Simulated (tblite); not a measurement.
Geometry relaxation, with input and output: CH$_{6}$B$_{2}$

CH$_{6}$B$_{2}$, computed with GFN2-xTB geometry optimisation, gas phase (tblite 0.8.0).

It belongs to a series of runs on one base structure; here: H on B replaced by BH2.

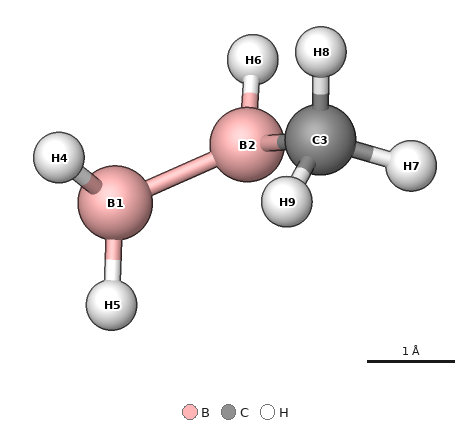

Fig. 1: The structure as given in the input (ball-and-stick view, seen at a tilt; atoms are numbered from 1 in the order of the input). Bond lengths as drawn: B–B 1.68 Å, B–C 1.57 Å, B–H 1.18 to 1.20 Å and C–H 1.11 to 1.12 Å.

## Results in brief

```tsv
quantity	value
outcome	converged
total energy	−207.3355 eV
hardware	1 CPU thread, shared host
peak memory	0.18 GiB
```

## The input
```
{"job": {"kind": "relax", "xc": "GFN2-xTB", "basis": "xTB"}, "charge": 0, "multiplicity": 1}
B      1.596500    -0.194100     0.056800
B      0.028100    -0.695800     0.381000
C     -1.100300     0.221700    -0.212700
H      1.798700     0.939600     0.390500
H      2.009500    -0.453000    -1.018100
H     -0.173600    -1.086300     1.494200
H     -1.891000    -0.454500    -0.638600
H     -1.548700     0.880000     0.556800
H     -0.705700     0.848200    -1.035200
```

The first line tells a small driver script what to run in tblite; the rest is the geometry in Å.

Launch command:
```bash
OMP_NUM_THREADS=1 python <driver script> task.json out
```

## What the program printed
```
step      E/eV     max force
  0    -206.66976    2.768
  1    -206.88293    1.823
  2    -207.13055    1.008
  3    -207.18643    0.701
  4    -207.21722    0.342
  5    -207.22563    0.334
  6    -207.23680    0.223
  7    -207.24148    0.245
  8    -207.24852    0.260
  9    -207.25793    0.330
 10    -207.26946    0.332
 11    -207.27923    0.308
 12    -207.28548    0.178
 13    -207.28950    0.208
 14    -207.29403    0.255
 15    -207.29864    0.204
 16    -207.30233    0.171
 17    -207.30529    0.137
 18    -207.30822    0.154
 19    -207.31147    0.209
 20    -207.31462    0.213
 21    -207.31677    0.128
 22    -207.31790    0.114
 23    -207.31889    0.101
 24    -207.32033    0.128
 25    -207.32200    0.157
 26    -207.32351    0.121
 27    -207.32476    0.092
 28    -207.32610    0.122
 29    -207.32770    0.146
 30    -207.32939    0.135
 31    -207.33070    0.114
 32    -207.33155    0.110
 33    -207.33233    0.109
 34    -207.33340    0.101
 35    -207.33455    0.104
 36    -207.33524    0.055
 37    -207.33545    0.023
 38    -207.33549    0.015
 39    -207.33551    0.012
 40    -207.33552    0.009
```

## Trajectory as extended XYZ (Å, eV, eV/Å), 23 of the 41 frames kept, from step=0 to step=40
```
9
Properties=species:S:1:pos:R:3:forces:R:3 step=0 energy=-206.66976
B     1.5965   -0.1941    0.0568   -1.6560   0.5940  -1.4770
B     0.0281   -0.6958    0.3810    1.4750   0.9950   2.1210
C    -1.1003    0.2217   -0.2127   -0.4630  -0.2700  -0.9090
H     1.7987    0.9396    0.3905    0.2910  -0.7550   0.2340
H     2.0095   -0.4530   -1.0181    0.6580  -0.1320   0.3440
H    -0.1736   -1.0863    1.4942   -0.4020  -0.5300  -0.5330
H    -1.8910   -0.4545   -0.6386    0.4430   0.8500   0.3990
H    -1.5487    0.8800    0.5568    0.1600  -0.5340  -0.5500
H    -0.7057    0.8482   -1.0352   -0.5060  -0.2170   0.3710
9
Properties=species:S:1:pos:R:3:forces:R:3 step=2 energy=-207.13055
B     1.5127   -0.1586   -0.0181    0.0910   0.5280  -0.5760
B     0.0889   -0.6306    0.4753   -0.7010   0.6250   0.1310
C    -1.1029    0.2055   -0.2359    0.8080  -0.0090   0.6020
H     1.8155    0.9004    0.4030    0.2390  -0.1400   0.0920
H     2.0470   -0.4622   -1.0048    0.3620  -0.1680  -0.0800
H    -0.1975   -1.1208    1.4780   -0.2910  -0.5630   0.3550
H    -1.8791   -0.4201   -0.6244   -0.3740  -0.3330  -0.1620
H    -1.5409    0.8510    0.5262   -0.0750  -0.0640  -0.0650
H    -0.7303    0.8412   -1.0244   -0.0580   0.1240  -0.2960
9
Properties=species:S:1:pos:R:3:forces:R:3 step=4 energy=-207.21722
B     1.4882   -0.1245   -0.0673    0.0890   0.0960   0.0280
B     0.0809   -0.5856    0.5157   -0.2000  -0.0550  -0.0390
C    -1.0801    0.1984   -0.2261   -0.2230   0.1720  -0.0390
H     1.8342    0.8841    0.4114    0.2830   0.1920   0.0170
H     2.0766   -0.4735   -1.0054    0.1630  -0.1210  -0.1410
H    -0.2184   -1.1576    1.4863   -0.1050  -0.2380   0.0870
H    -1.8839   -0.4198   -0.6227    0.1180  -0.1520   0.0710
H    -1.5433    0.8413    0.5158   -0.1440   0.1400   0.1050
H    -0.7407    0.8433   -1.0330    0.0190  -0.0350  -0.0890
9
Properties=species:S:1:pos:R:3:forces:R:3 step=5 energy=-207.22563
B     1.4880   -0.1189   -0.0720    0.0450   0.0280   0.0730
B     0.0753   -0.5818    0.5188   -0.0290  -0.1020  -0.0200
C    -1.0812    0.2007   -0.2252   -0.2800   0.1680  -0.0690
H     1.8414    0.8860    0.4126    0.2650   0.1620  -0.0160
H     2.0828   -0.4770   -1.0082    0.0860  -0.0790  -0.0550
H    -0.2226   -1.1661    1.4892   -0.0700  -0.1530  -0.0250
H    -1.8826   -0.4230   -0.6214    0.1280  -0.1130   0.0830
H    -1.5463    0.8430    0.5169   -0.1440   0.1390   0.0700
H    -0.7414    0.8431   -1.0359    0.0000  -0.0510  -0.0400
9
Properties=species:S:1:pos:R:3:forces:R:3 step=7 energy=-207.24148
B     1.4926   -0.1088   -0.0742   -0.0010  -0.0230   0.0870
B     0.0640   -0.5810    0.5201    0.1630   0.0180  -0.0010
C    -1.0945    0.2130   -0.2237   -0.0390  -0.0030   0.0490
H     1.8682    0.8972    0.4121    0.1630  -0.0330  -0.1020
H     2.0951   -0.4861   -1.0132   -0.0870   0.0210   0.1680
H    -0.2329   -1.1873    1.4905   -0.0080  -0.0020  -0.2450
H    -1.8756   -0.4361   -0.6156    0.0240  -0.0320   0.0630
H    -1.5604    0.8546    0.5218   -0.1270   0.0880  -0.0700
H    -0.7429    0.8404   -1.0430   -0.0890  -0.0330   0.0510
9
Properties=species:S:1:pos:R:3:forces:R:3 step=9 energy=-207.25793
B     1.4994   -0.0992   -0.0660    0.0780   0.0430   0.0810
B     0.0653   -0.5766    0.5195   -0.0170   0.2450  -0.0320
C    -1.1118    0.2260   -0.2154    0.2540  -0.1480   0.1490
H     1.9162    0.9066    0.4005    0.0410  -0.1610  -0.0980
H     2.0999   -0.4946   -1.0018   -0.1310   0.0130   0.1780
H    -0.2453   -1.2123    1.4665    0.0430   0.0150  -0.2310
H    -1.8655   -0.4551   -0.6021   -0.0820   0.0190   0.0560
H    -1.5902    0.8769    0.5195   -0.0420  -0.0560  -0.1780
H    -0.7544    0.8342   -1.0459   -0.1430   0.0310   0.0730
9
Properties=species:S:1:pos:R:3:forces:R:3 step=11 energy=-207.27923
B     1.5098   -0.0824   -0.0504    0.1290   0.0590   0.1080
B     0.0722   -0.5511    0.5225   -0.1780   0.2500  -0.0200
C    -1.1226    0.2331   -0.1982    0.1540  -0.0770   0.0050
H     1.9868    0.9067    0.3782   -0.0090  -0.0550   0.0340
H     2.0977   -0.5065   -0.9723   -0.0770  -0.1010  -0.0070
H    -0.2592   -1.2461    1.4134    0.1050  -0.0100  -0.0770
H    -1.8552   -0.4766   -0.5769   -0.1010   0.0300   0.0760
H    -1.6336    0.9014    0.5017    0.0700  -0.1940  -0.1190
H    -0.7823    0.8275   -1.0430   -0.0930   0.0980   0.0000
9
Properties=species:S:1:pos:R:3:forces:R:3 step=13 energy=-207.28950
B     1.5192   -0.0730   -0.0371    0.0410  -0.0170   0.0560
B     0.0712   -0.5253    0.5253    0.0010   0.0450   0.0120
C    -1.1216    0.2317   -0.1933   -0.1110   0.0400  -0.1710
H     2.0193    0.9033    0.3704    0.0670   0.1050   0.1250
H     2.0906   -0.5178   -0.9571   -0.0500  -0.1400  -0.0490
H    -0.2585   -1.2606    1.3814    0.1010  -0.0060   0.0110
H    -1.8560   -0.4832   -0.5601   -0.0630  -0.0120   0.0370
H    -1.6493    0.9008    0.4863    0.0410  -0.1050   0.0670
H    -0.8014    0.8301   -1.0410   -0.0260   0.0900  -0.0880
9
Properties=species:S:1:pos:R:3:forces:R:3 step=15 energy=-207.29864
B     1.5345   -0.0660   -0.0183   -0.0300   0.0340  -0.0500
B     0.0682   -0.4990    0.5251    0.1750  -0.1040  -0.0080
C    -1.1276    0.2332   -0.2015   -0.1510   0.0350  -0.1140
H     2.0529    0.9088    0.3736    0.0840   0.0370   0.0980
H     2.0778   -0.5398   -0.9469   -0.0520  -0.0770   0.0680
H    -0.2477   -1.2724    1.3542    0.0600   0.0460   0.0270
H    -1.8638   -0.4910   -0.5432   -0.0350  -0.0200  -0.0780
H    -1.6597    0.8914    0.4790   -0.0100   0.0310   0.1700
H    -0.8210    0.8407   -1.0472   -0.0430   0.0190  -0.1150
9
Properties=species:S:1:pos:R:3:forces:R:3 step=16 energy=-207.30233
B     1.5413   -0.0629   -0.0107   -0.0430   0.0820  -0.0790
B     0.0694   -0.4910    0.5233    0.1360  -0.0890  -0.0530
C    -1.1330    0.2346   -0.2079   -0.0670   0.0070  -0.0040
H     2.0671    0.9126    0.3783    0.0710  -0.0380   0.0600
H     2.0706   -0.5511   -0.9423   -0.0350  -0.0370   0.1130
H    -0.2406   -1.2751    1.3452    0.0400   0.0610   0.0240
H    -1.8688   -0.4947   -0.5387   -0.0220  -0.0040  -0.1210
H    -1.6629    0.8871    0.4808   -0.0010   0.0460   0.1390
H    -0.8295    0.8464   -1.0532   -0.0780  -0.0290  -0.0790
9
Properties=species:S:1:pos:R:3:forces:R:3 step=18 energy=-207.30822
B     1.5479   -0.0531   -0.0052   -0.0280   0.1030  -0.0430
B     0.0760   -0.4842    0.5169   -0.0820   0.0130  -0.1080
C    -1.1427    0.2365   -0.2160    0.0690  -0.0400   0.1230
H     2.0895    0.9149    0.3887    0.0490  -0.1060  -0.0010
H     2.0598   -0.5688   -0.9303    0.0300   0.0080   0.0890
H    -0.2282   -1.2747    1.3357    0.0290   0.0690   0.0030
H    -1.8771   -0.4988   -0.5403    0.0080   0.0460  -0.1060
H    -1.6654    0.8822    0.4906    0.0480  -0.0070   0.0060
H    -0.8462    0.8520   -1.0652   -0.1230  -0.0840   0.0380
9
Properties=species:S:1:pos:R:3:forces:R:3 step=20 energy=-207.31462
B     1.5521   -0.0326   -0.0019   -0.0060  -0.0060   0.0210
B     0.0808   -0.4718    0.5045   -0.1870   0.0760  -0.0670
C    -1.1526    0.2359   -0.2177    0.0250  -0.0450   0.0420
H     2.1273    0.9092    0.3995    0.0430  -0.0610  -0.0210
H     2.0500   -0.5906   -0.9063    0.1020   0.0330   0.0010
H    -0.2122   -1.2720    1.3184    0.0330   0.0580  -0.0090
H    -1.8848   -0.5009   -0.5469    0.0030   0.0430  -0.0090
H    -1.6685    0.8772    0.5007    0.0530  -0.0500  -0.0590
H    -0.8785    0.8516   -1.0755   -0.0670  -0.0480   0.1020
9
Properties=species:S:1:pos:R:3:forces:R:3 step=22 energy=-207.31790
B     1.5550   -0.0209    0.0027    0.0030  -0.0690   0.0120
B     0.0767   -0.4576    0.4950   -0.0210   0.0290  -0.0050
C    -1.1591    0.2332   -0.2180   -0.0780  -0.0050  -0.0480
H     2.1565    0.9022    0.4042    0.0310  -0.0280  -0.0060
H     2.0484   -0.6030   -0.8893    0.1060   0.0410  -0.0130
H    -0.2005   -1.2686    1.3029    0.0150   0.0400   0.0090
H    -1.8901   -0.5011   -0.5487   -0.0560  -0.0290   0.0230
H    -1.6701    0.8717    0.5024   -0.0110  -0.0110   0.0070
H    -0.9033    0.8501   -1.0765    0.0110   0.0320   0.0210
9
Properties=species:S:1:pos:R:3:forces:R:3 step=24 energy=-207.32033
B     1.5573   -0.0202    0.0061    0.0380  -0.0340  -0.0270
B     0.0705   -0.4471    0.4873    0.1240  -0.0300   0.0100
C    -1.1685    0.2304   -0.2216   -0.0580   0.0170  -0.0250
H     2.1742    0.8944    0.4071   -0.0070  -0.0390   0.0130
H     2.0581   -0.6058   -0.8812    0.0720   0.0250   0.0080
H    -0.1915   -1.2609    1.2967   -0.0150   0.0260   0.0230
H    -1.8993   -0.5031   -0.5493   -0.0880  -0.0510   0.0130
H    -1.6704    0.8663    0.5046   -0.0790   0.0240   0.0470
H    -0.9169    0.8519   -1.0749    0.0140   0.0620  -0.0620
9
Properties=species:S:1:pos:R:3:forces:R:3 step=25 energy=-207.32200
B     1.5595   -0.0215    0.0068    0.0640  -0.0030  -0.0470
B     0.0677   -0.4415    0.4814    0.1490  -0.0480   0.0000
C    -1.1768    0.2288   -0.2250   -0.0070   0.0230   0.0110
H     2.1846    0.8876    0.4099   -0.0330  -0.0420   0.0290
H     2.0688   -0.6060   -0.8766    0.0480   0.0050   0.0130
H    -0.1854   -1.2535    1.2955   -0.0300   0.0190   0.0230
H    -1.9083   -0.5053   -0.5505   -0.0730  -0.0260   0.0160
H    -1.6713    0.8628    0.5081   -0.1030   0.0220   0.0330
H    -0.9251    0.8546   -1.0749   -0.0140   0.0500  -0.0760
9
Properties=species:S:1:pos:R:3:forces:R:3 step=27 energy=-207.32476
B     1.5654   -0.0239    0.0038    0.0670   0.0080  -0.0430
B     0.0689   -0.4361    0.4714    0.0380  -0.0290  -0.0380
C    -1.1899    0.2275   -0.2291    0.0710   0.0180   0.0490
H     2.1981    0.8744    0.4166   -0.0460  -0.0060   0.0570
H     2.0910   -0.6053   -0.8702    0.0290  -0.0390  -0.0170
H    -0.1780   -1.2399    1.2970   -0.0230   0.0220   0.0020
H    -1.9252   -0.5088   -0.5520    0.0230   0.0580   0.0450
H    -1.6776    0.8581    0.5151   -0.0810  -0.0180  -0.0390
H    -0.9390    0.8600   -1.0777   -0.0770  -0.0140  -0.0160
9
Properties=species:S:1:pos:R:3:forces:R:3 step=29 energy=-207.32770
B     1.5761   -0.0257   -0.0030   -0.0010  -0.0370  -0.0030
B     0.0750   -0.4329    0.4602   -0.0970   0.0230  -0.0520
C    -1.1973    0.2285   -0.2290    0.0390   0.0150   0.0200
H     2.2085    0.8620    0.4273   -0.0280   0.0400   0.0680
H     2.1149   -0.6084   -0.8654    0.0360  -0.0590  -0.0560
H    -0.1743   -1.2268    1.2969    0.0150   0.0310  -0.0270
H    -1.9382   -0.5080   -0.5481    0.1160   0.0660   0.0580
H    -1.6923    0.8534    0.5178   -0.0020  -0.0320  -0.0610
H    -0.9588    0.8639   -1.0819   -0.0800  -0.0490   0.0530
9
Properties=species:S:1:pos:R:3:forces:R:3 step=31 energy=-207.33070
B     1.5882   -0.0311   -0.0105   -0.0460  -0.0510   0.0070
B     0.0773   -0.4282    0.4443   -0.0580   0.0510  -0.0210
C    -1.2025    0.2304   -0.2282   -0.0340   0.0280  -0.0120
H     2.2152    0.8502    0.4442   -0.0370   0.0130   0.0390
H     2.1426   -0.6154   -0.8637    0.0190  -0.0320  -0.0250
H    -0.1682   -1.2088    1.2954    0.0320   0.0200  -0.0400
H    -1.9461   -0.5034   -0.5404    0.1010  -0.0490   0.0210
H    -1.7079    0.8457    0.5176    0.0450   0.0250   0.0080
H    -0.9850    0.8665   -1.0840   -0.0230  -0.0030   0.0230
9
Properties=species:S:1:pos:R:3:forces:R:3 step=33 energy=-207.33233
B     1.5915   -0.0372   -0.0129   -0.0100  -0.0040  -0.0230
B     0.0747   -0.4236    0.4351    0.0490   0.0270   0.0130
C    -1.2057    0.2328   -0.2284   -0.0260   0.0220  -0.0030
H     2.2131    0.8458    0.4545   -0.0610  -0.0540   0.0010
H     2.1545   -0.6204   -0.8649   -0.0080   0.0040   0.0340
H    -0.1627   -1.1986    1.2931    0.0120   0.0050  -0.0290
H    -1.9435   -0.5046   -0.5362    0.0260  -0.1060  -0.0070
H    -1.7109    0.8436    0.5185    0.0140   0.0590   0.0500
H    -0.9974    0.8682   -1.0840    0.0040   0.0460  -0.0370
9
Properties=species:S:1:pos:R:3:forces:R:3 step=35 energy=-207.33455
B     1.5960   -0.0443   -0.0176    0.0390   0.0500  -0.0380
B     0.0746   -0.4110    0.4217    0.0660  -0.0080   0.0190
C    -1.2145    0.2387   -0.2287    0.0200   0.0040   0.0040
H     2.2119    0.8340    0.4702   -0.0520  -0.0850  -0.0310
H     2.1719   -0.6303   -0.8607   -0.0250   0.0260   0.0650
H    -0.1527   -1.1846    1.2829   -0.0080  -0.0070  -0.0030
H    -1.9370   -0.5165   -0.5291   -0.0210  -0.0530  -0.0010
H    -1.7164    0.8456    0.5236   -0.0190   0.0290   0.0240
H    -1.0203    0.8743   -1.0874    0.0000   0.0440  -0.0380
9
Properties=species:S:1:pos:R:3:forces:R:3 step=36 energy=-207.33524
B     1.5985   -0.0456   -0.0206    0.0190   0.0390  -0.0250
B     0.0766   -0.4053    0.4166    0.0220  -0.0070   0.0010
C    -1.2178    0.2411   -0.2287    0.0260   0.0010   0.0010
H     2.2118    0.8269    0.4760   -0.0180  -0.0480  -0.0210
H     2.1788   -0.6342   -0.8568   -0.0120   0.0150   0.0400
H    -0.1488   -1.1790    1.2777   -0.0060  -0.0120   0.0110
H    -1.9348   -0.5222   -0.5259   -0.0130  -0.0110   0.0100
H    -1.7198    0.8469    0.5258   -0.0150   0.0000  -0.0020
H    -1.0309    0.8774   -1.0894   -0.0020   0.0230  -0.0160
9
Properties=species:S:1:pos:R:3:forces:R:3 step=38 energy=-207.33549
B     1.6000   -0.0434   -0.0223   -0.0130   0.0030  -0.0020
B     0.0783   -0.4023    0.4151   -0.0110  -0.0060  -0.0090
C    -1.2190    0.2417   -0.2287    0.0050   0.0040  -0.0040
H     2.2154    0.8226    0.4774    0.0070   0.0010  -0.0010
H     2.1813   -0.6362   -0.8525    0.0020  -0.0010   0.0040
H    -0.1475   -1.1783    1.2746    0.0040  -0.0030   0.0060
H    -1.9354   -0.5240   -0.5240    0.0050   0.0030   0.0120
H    -1.7228    0.8467    0.5260   -0.0010  -0.0090  -0.0080
H    -1.0368    0.8789   -1.0907    0.0020   0.0070   0.0010
9
Properties=species:S:1:pos:R:3:forces:R:3 step=40 energy=-207.33552
B     1.5998   -0.0424   -0.0224   -0.0080  -0.0030   0.0010
B     0.0780   -0.4019    0.4145   -0.0010  -0.0040  -0.0030
C    -1.2190    0.2419   -0.2291   -0.0030   0.0010  -0.0030
H     2.2173    0.8221    0.4773    0.0020   0.0030   0.0000
H     2.1813   -0.6367   -0.8512    0.0010  -0.0010   0.0000
H    -0.1469   -1.1785    1.2741    0.0030   0.0020   0.0000
H    -1.9356   -0.5239   -0.5230    0.0040  -0.0020   0.0030
H    -1.7235    0.8460    0.5255   -0.0010  -0.0010   0.0010
H    -1.0378    0.8795   -1.0909    0.0030   0.0050   0.0000
```

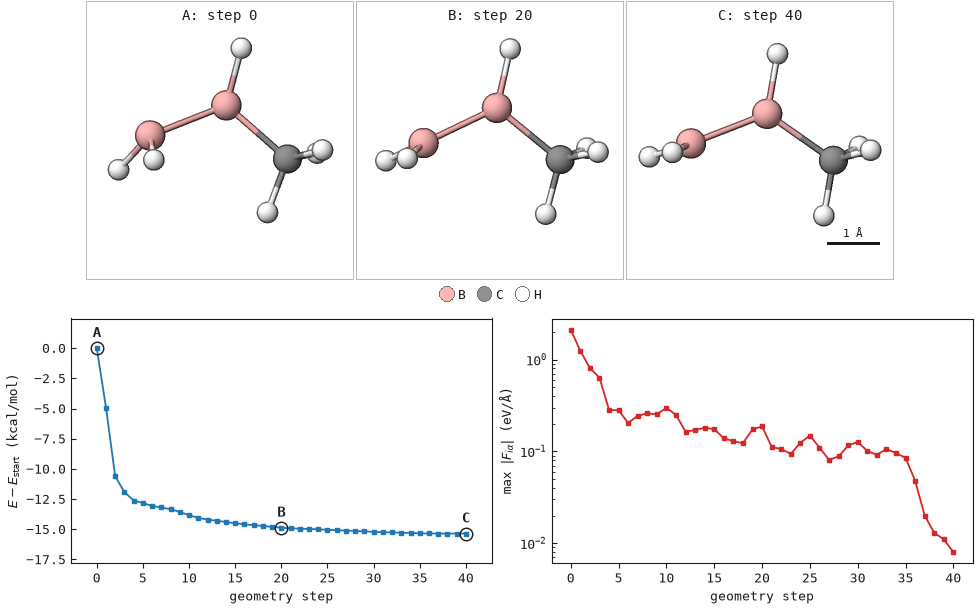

Fig. 2: Frames of the relaxation (ball-and-stick view, seen at a tilt) above the curves, on which the letters mark them (steps are counted from 0).

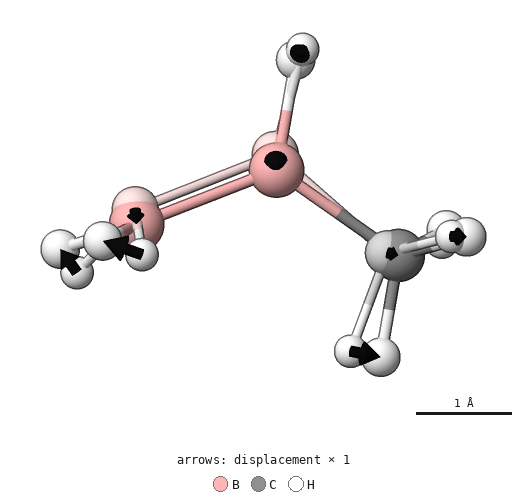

Fig. 3: Start (faint) and end (solid) with the displacements as black arrows, at true length (ball-and-stick view, seen at a tilt). The two geometries are laid on each other by the best rigid fit. The largest move after the best rigid fit is that of H4, 0.44 Å. Largest moves by element: H 0.44 Å, B 0.30 Å, C 0.12 Å. Distances before and after: B1–B2 1.678 → 1.624 Å, C3–H7 1.124 → 1.089 Å, B1–H4 1.199 → 1.174 Å, C3–H8 1.107 → 1.090 Å. Among the angles that change: B2–B1–H4 112.7° → 122.8°, B1–B2–C3 115.1° → 124.6°, B2–B1–H5 115.9° → 122.8°. After 40 geometry steps the energy has fallen by 15.4 kcal/mol. The largest force component goes from 2.1 to 0.008 eV/Å. (Atoms are counted from 1 in the order of the input.)

Cost: the GFN2-xTB geometry optimisation behind this (9 atoms in its input) took 0.26 s on one thread of Intel Xeon at 2.5 GHz. The machine was shared with other jobs, which can slow a run.
